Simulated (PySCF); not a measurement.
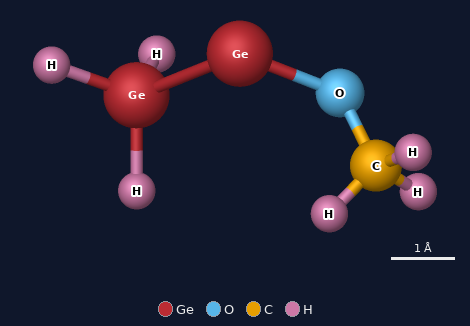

Figure 1. The input geometry (ball-and-stick view, seen at a tilt). Sticks mark near contacts. Bond lengths as drawn: C–H 1.10 to 1.11 Å, C–O 1.40 Å, Ge–Ge 2.47 Å, Ge–H 1.54 Å and Ge–O 1.80 Å.

## EPR calculation, with input and output: CH₆Ge₂O

- system: CH₆Ge₂O, multiplicity 3
- method: UKS BHandHLYP, IGLO-III on C O, def2-TZVP-core on Ge, pcH-1 on H, non-relativistic, mean-field spin-orbit, GIAO (PySCF 2.14.0)

**Input file**
```
{"job": {"kind": "epr", "xc": "BHandHLYP"}, "charge": 0, "multiplicity": 3}
Ge     0.254534     0.313430     1.400209
Ge     2.199308     0.468291    -0.122206
O     -0.932009    -0.837489     0.691378
C     -2.070323    -0.446877    -0.024901
H      2.918825    -0.891317    -0.214383
H      1.727420     0.904295    -1.524049
H      3.131239     1.529120     0.486648
H     -2.331123    -1.252009    -0.732296
H     -2.937614    -0.297145     0.643064
H     -1.918658     0.484112    -0.601920
```

The first line tells a small driver script what to run in PySCF; the rest is the geometry in Å.

Hardware: 1 CPU thread, shared host.

Run as:
```bash
OMP_NUM_THREADS=1 python <driver script> task.json out
```

**What the program printed**
```
UKS, coarse grid
  cycle   1  E = -4270.68802493  |g| = 1.54e+00
  cycle   2  E = -4270.46430120  |g| = 1.16e+00
  cycle   3  E = -4270.73624791  |g| = 5.73e-01
  cycle   4  E = -4270.84412706  |g| = 1.02e-01
  cycle   5  E = -4270.84586329  |g| = 3.50e-02
  cycle   6  E = -4270.84632831  |g| = 4.81e-03
  cycle   7  E = -4270.84638757  |g| = 3.04e-03
  cycle   8  E = -4270.84640340  |g| = 1.64e-03
  cycle   9  E = -4270.84640932  |g| = 7.30e-04
UKS, final grid
  cycle   1  E = -4270.84643355  |g| = 4.22e-04
  cycle   2  E = -4270.84643380  |g| = 3.89e-04
  cycle   3  E = -4270.84643387  |g| = 1.46e-04
  cycle   4  E = -4270.84643395  |g| = 1.23e-04
  cycle   5  E = -4270.84643396  |g| = 1.42e-05
  cycle   6  E = -4270.84643396  |g| = 4.29e-06
E = -4270.84643396 Eh   <S^2> = 2.0077 (exact 2.0000)
g shifts (ppm)      1          2          3
  rmc          -170       -170       -170
  gc             23         26        -13
  oz_so      -12283       -780       3282
  total      -12430       -924       3099
hyperfine (MHz)  atom isotope    a_iso     a_fc   dipolar eigenvalues
    0  73Ge    -125.97    -130.00    -30.18     -1.46     31.64
    1  73Ge     -45.15     -45.84    -15.56      7.47      8.08
    2   17O     -23.24     -22.72    -22.63      7.70     14.93
    3   13C      14.58      14.60     -1.22     -0.97      2.19
    4    1H      42.05      42.03     -2.77     -0.03      2.80
    5    1H      42.47      42.45     -2.77     -0.01      2.78
    6    1H       0.55       0.53     -2.67     -0.83      3.50
    7    1H       5.92       5.93     -1.69     -1.29      2.98
    8    1H       3.11       3.11     -2.07     -1.45      3.52
    9    1H      -1.13      -1.14     -2.79     -1.06      3.86
zero-field splitting (cm-1)  D = -10.8798  E = -2.1982  (spin-spin 0.1213, spin-orbit -11.0000)
```

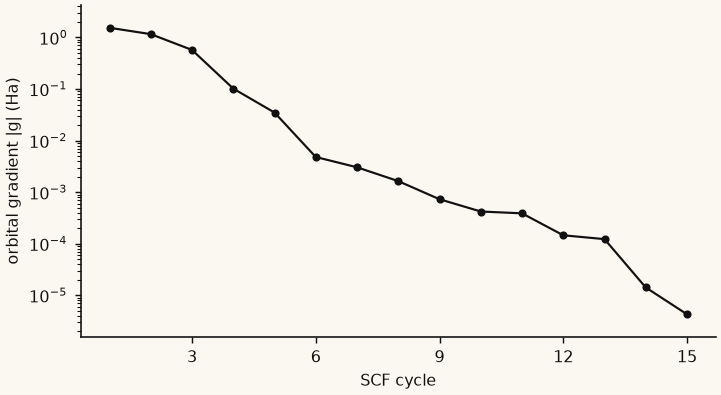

Figure 2. Convergence of the self-consistent field: orbital gradient |g| against the SCF cycle. All cycles printed in the log are drawn one after another.

**Key numbers**

| quantity | value |
| --- | --- |
| outcome | converged |
| total energy | −4270.846434 hartree |
| ⟨S²⟩ | 2.008 |
| isotropic g | 1.9989 |
| wall time | 2.8 min |
| peak memory | 1.2 GiB |

Hardware used: one thread of AMD EPYC 9R45. The machine was shared with other jobs.
